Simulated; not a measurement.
# Work function of Y/Pd(100)

A slab of Y/Pd(100) between vacuum on both sides (PBEsol, 6 × 6 k-points in the plane). The curve is the electrostatic potential energy of an electron, averaged over planes parallel to the surface; zero is the Fermi level.

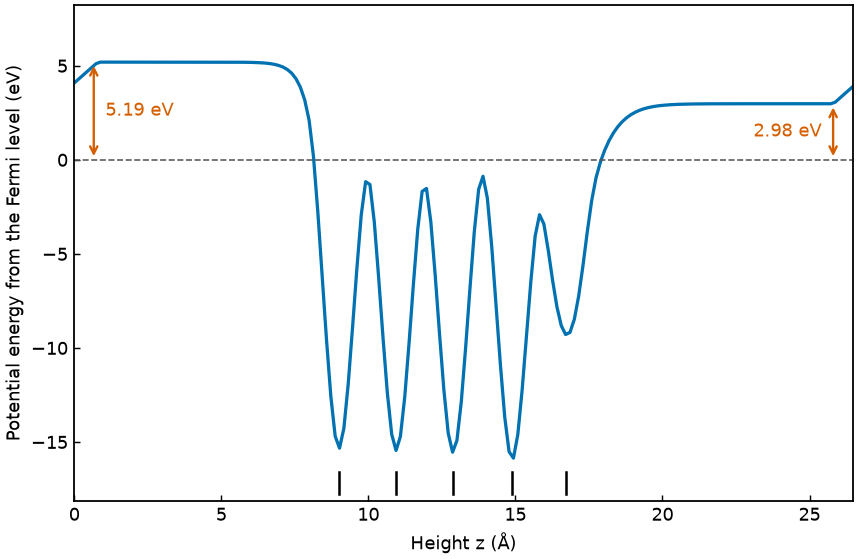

Away from the slab the potential is flat, and its height above the Fermi level is the work function: 2.98 eV on the upper face and 5.19 eV on the lower one. The difference of 2.21 eV is the step that the slab's dipole makes between its two sides. The kink at the cell's edge is the counter-step of the dipole correction. The ticks at the foot mark the five atomic layers, the adsorbate among them, 7.7 Å from the first to the last. There is one Y atom to 15.1 Å² of surface. Y sits on the upper face alone, in hollows; whether it would rather sit elsewhere isn't told here. The lower face is bare. Near the atoms the curve depends on how their cores are smoothed; only its flat parts count here. With so few layers the work function can still change by about a tenth of an eV as the slab grows.

Values given without a source come from calculations.

The run (relaxation of atoms and DOS, PBEsol, YPd8, 18 atoms, k-mesh 6×6×1, cutoff 420 eV) took 7.5 min on 4 threads of Arm Neoverse V1, shared host.
